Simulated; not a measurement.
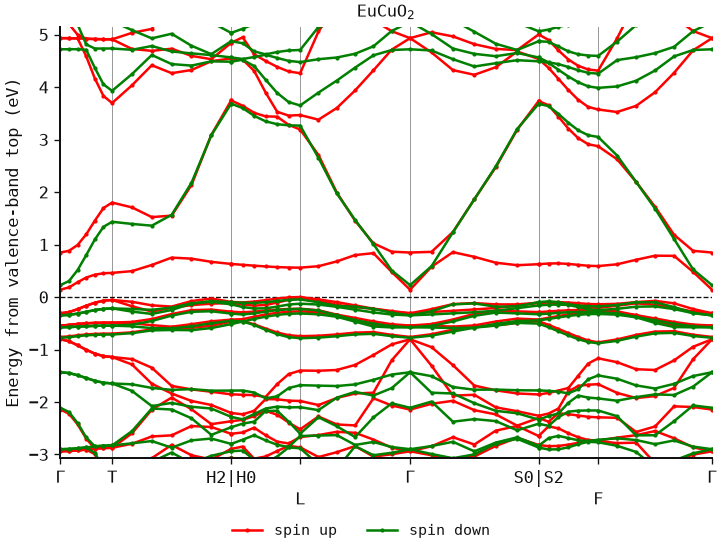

Band structure. Energies are counted from the top of the valence band. The path has few k points, so lines between them are rough.

Which Bravais lattice do the labels of the path belong to?

A rhombohedral lattice: the path Γ–T–H2|H0–L–Γ–S0|S2–F–Γ runs through the special points of its Brillouin zone.

This input was run:

```
crystal:
  lattice:
    - [1.7283740407, 0.9978772177, 6.2746573117]
    - [-1.7283740407, 0.9978772177, 6.2746573117]
    - [0.0, -1.9957544353, 6.2746573117]
  atoms:
    - { symbol: Cu, position: [0.5, 0.5, 0.5] }
    - { symbol: Eu, position: [0.0, 0.0, 0.0], spin: 6.55 }
    - { symbol: O, position: [0.2667, 0.2667, 0.2667] }
    - { symbol: O, position: [0.7333, 0.7333, 0.7333] }
basis:
  ecutwfc: 420
  ecutrho_ratio: 4
kpoints:
  mp_grid: { grid: [10, 10, 10] }
  band_path:
    path:
      - [[0.0, 0.0, 0.0], [0.5, 0.5, 0.5], [0.81647235, 0.18352765, 0.5]]
      - [[0.5, -0.18352765, 0.18352765], [0.5, 0.0, 0.0], [0.0, 0.0, 0.0], [0.34176383, -0.34176383, 0.0]]
      - [[0.65823617, 0.0, 0.34176383], [0.5, 0.0, 0.5], [0.0, 0.0, 0.0]]
    npoints: 6
hamiltonian:
  xc: pbe
  hubbard: { sites: [{ species: Eu, l: f, u_eff: 5.0 }] }
scf:
  occupations: { method: gaussian, width: 0.05 }
  lower_state_search: "off"
output:
  forces: true
  stress: true
  eigenvalues: true
  populations: true
  hubbard: { sites: [{ species: Eu, l: f }] }
  eigenstates:
    nscf_kmesh: { grid: [10, 10, 10] }
    top_band: c52
    exchange_couplings: { magnetic: [{ site: 1 }] }
    magnetocrystalline_anisotropy: {}
magnetization:
  spin_polarized: true
checkpoint:
  read: start.run
  write: ck
  compress: false
  write_wavefunctions: false
  write_every: 100000
```

Launched with:
```bash
dft run input.yaml --threads 4 --pin off --max-ram 9216MiB --backend cpu --events-out ev --progress --plain --runs-dir out
```

Is there a gap? Give its size, its kind and where the band edges lie.

A semiconductor. The gap along this path is 0.14 eV and indirect, from the valence-band top at L to the conduction-band bottom at Γ; the smallest direct gap is 0.45 eV, at Γ. The top filled level has spin up and the bottom empty one spin up.

The cell is at −6 GPa in this functional. Spin-orbit coupling is left out, which matters for Eu.

The calculation behind this (4 atoms in its input, 2 SCF iterations) took 15 min on 4 threads of Arm Neoverse N1, with a peak memory of 2.9 GiB. The host was shared, and the program was a development build.
